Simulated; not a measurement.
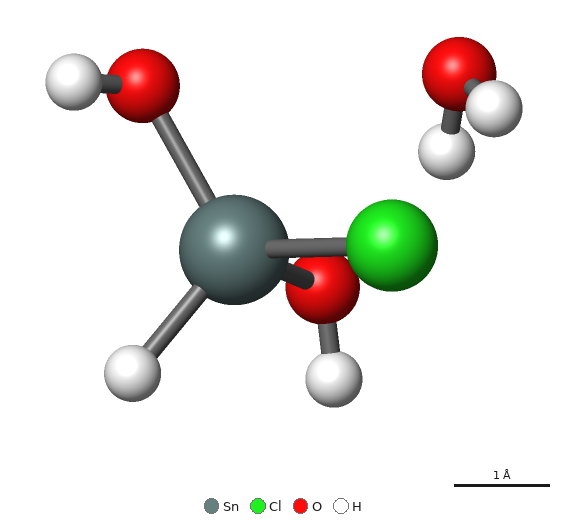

Starting structure of SnH$_{5}$O$_{3}$Cl. Style: ball-and-stick. Shown at a tilt.

The run was meant to prepare an end point of a later path (reaction) calculation, from a guessed geometry; whether the relaxed structure still is that end point isn't judged here.

These are results of RKS PBE-D4/def2-SVP, not measurements.

The input:
```yaml
crystal:
  periodic: [false, false, false]
  atoms:
    - { symbol: Sn, position_ang: [-0.177163, -0.129688, -0.016699] }
    - { symbol: Cl, position_ang: [-0.357941, -0.285973, 2.375476] }
    - { symbol: O, position_ang: [1.774942, 0.002659, -0.487422] }
    - { symbol: H, position_ang: [2.162544, -0.895493, -0.522144] }
    - { symbol: O, position_ang: [-1.09385, 1.468789, -0.762988] }
    - { symbol: H, position_ang: [-2.045695, 1.269087, -0.870733] }
    - { symbol: H, position_ang: [-0.841559, -1.607348, -0.632341] }
    - { symbol: O, position_ang: [1.575011, 2.15873, 1.256255] }
    - { symbol: H, position_ang: [2.07859, 1.479791, 0.752796] }
    - { symbol: H, position_ang: [1.297122, 1.656346, 2.063999] }
basis:
  gaussian: { orbitals: def2-SVP }
hamiltonian:
  xc: pbe
  dispersion: d4
relax:
  f_tol: 0.03
  max_steps: 50
output:
  orbitals: {}
```

Command:
```bash
dft run input.yaml --threads 4 --pin off --max-ram 5120MiB --backend cpu --events-out ev --progress --plain --runs-dir out
```

**Predict the outcome.**

After 10 geometry steps the energy has fallen by 24.9 kJ/mol. The largest force component goes from 0.48 to 0.017 eV/Å. The atom that moves furthest after the best rigid fit is O8 (0.49 Å). Largest moves by element: O 0.49 Å, Sn 0.29 Å, H 0.27 Å, Cl 0.16 Å. Near-neighbour distances that change, for instance: Sn1–O8 3.151 → 2.404 Å, Sn1–H9 2.876 → 2.576 Å, Sn1–O3 2.012 → 2.032 Å, Sn1–H7 1.733 → 1.749 Å. New bonds form, among them: Sn1–O8 (3.15 → 2.40 Å). Bond angles that change, for instance: O3–Sn1–O5 107.9° → 116.5°, O3–Sn1–H7 110.2° → 103.2°, O5–Sn1–H7 112.0° → 106.6°. Among other motions, groups turn about Sn1–O5 by about 30°, Sn1–O3 by about 20°.

Final geometry:

```xyz
10

Sn   -0.0506    0.0582    0.1614
Cl   -0.3125   -0.3101    2.5299
O     1.8985   -0.0619   -0.4019
H     2.1117   -0.9390   -0.7726
O    -1.1025    1.5899   -0.5793
H    -1.8640    1.2060   -1.0596
H    -0.7505   -1.3990   -0.5059
O     1.2217    1.8895    1.0597
H     2.0423    1.4525    0.7176
H     1.1780    1.6309    2.0069
```

After the run, drawn alike:

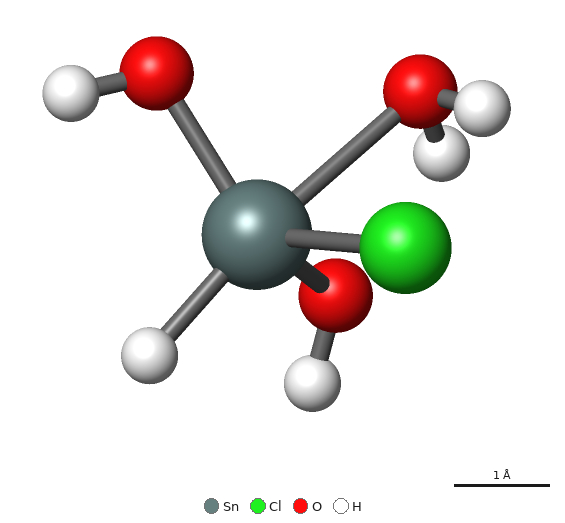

Timing: the PBE-D4/def2-SVP relaxation behind this (10 atoms in its input) took 15 s of wall time on 4 threads of Arm Neoverse V1, with a peak memory of 0.17 GiB. The host was shared, so the time is rough. The program was a development build.
